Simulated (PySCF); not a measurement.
C5H9O2Si (doublet)

```xyz
17

C    -0.7611    1.4695   -1.5241
C    -0.7103    0.1804   -1.2372
C    -0.2358   -0.3926    0.0760
C    -1.2060   -1.4561    0.6002
C     1.1397   -0.9347   -0.1927
O     2.1193   -0.2024    0.3713
Si    1.4841    0.9586    1.3738
O    -0.0763    0.6109    1.0581
H    -1.0583    1.8205   -2.4976
H    -0.5210    2.2175   -0.7882
H    -0.9586   -0.5714   -1.9732
H    -1.3036   -2.2592   -0.1245
H    -0.8267   -1.8600    1.5352
H    -2.1791   -1.0045    0.7763
H     1.3981   -1.4771   -1.0839
H     1.8932    2.2560    0.8612
H     1.7956    0.6567    2.7596
```

Geometry: GFN2-xTB.

All numbers below come from UKS B3LYP, pcH-1 on C H O Si, non-relativistic, mean-field spin-orbit, GIAO (PySCF 2.14.0, density-fitted response routines).

**What will maps of the electron density, electron localisation function and spin density show?**

C–O (1.35 Å): the density is about 2.3 e/Å³ at the midpoint, with its minimum of 1.9 e/Å³ about 0.5 Å from C; the ELF peaks at about 0.85 between the atoms: a polar covalent bond.
Si–O (1.63 Å): the density is about 1.2 e/Å³ at the midpoint; the ELF peaks at about 0.85 between the atoms (a polar covalent bond).
C–O (1.41 Å): ρ is about 2 e/Å³ halfway, with its minimum of 1.7 e/Å³ about 0.5 Å from C; the ELF peaks at about 0.85 between the atoms (a shared but strongly polarised pair).
C–C (1.50 Å): ρ is about 1.8 e/Å³ halfway; the ELF peaks at about 0.95 between the atoms, as expected for a covalent bond.
The unpaired spin (1 electron) lies mostly on C5 (about 0.6) and O6 (about 0.2), in electrons by Hirshfeld's partition.

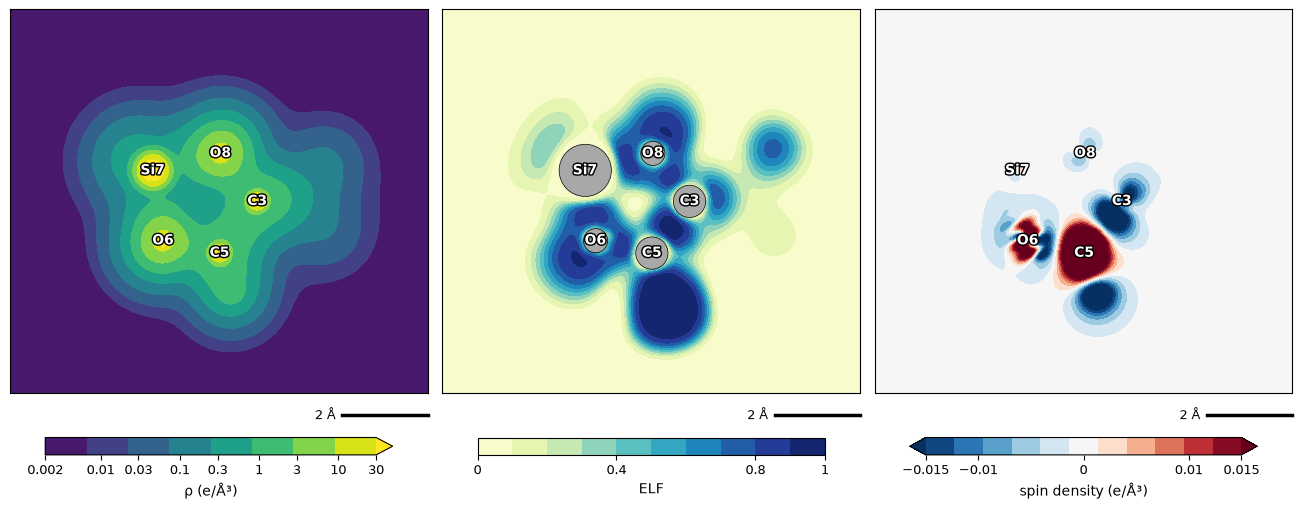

Computed electron density, electron localisation function and spin density on the plane of atoms O6, Si7 and O8, in this order. Grey discs cover the atomic cores in the ELF map. 

Run time: the PySCF run behind this (17 atoms in its input) needed 93 s (wall time) on one thread of Arm Neoverse V2, with a peak memory of 0.96 GiB. The host was shared with other jobs, which can slow a run.
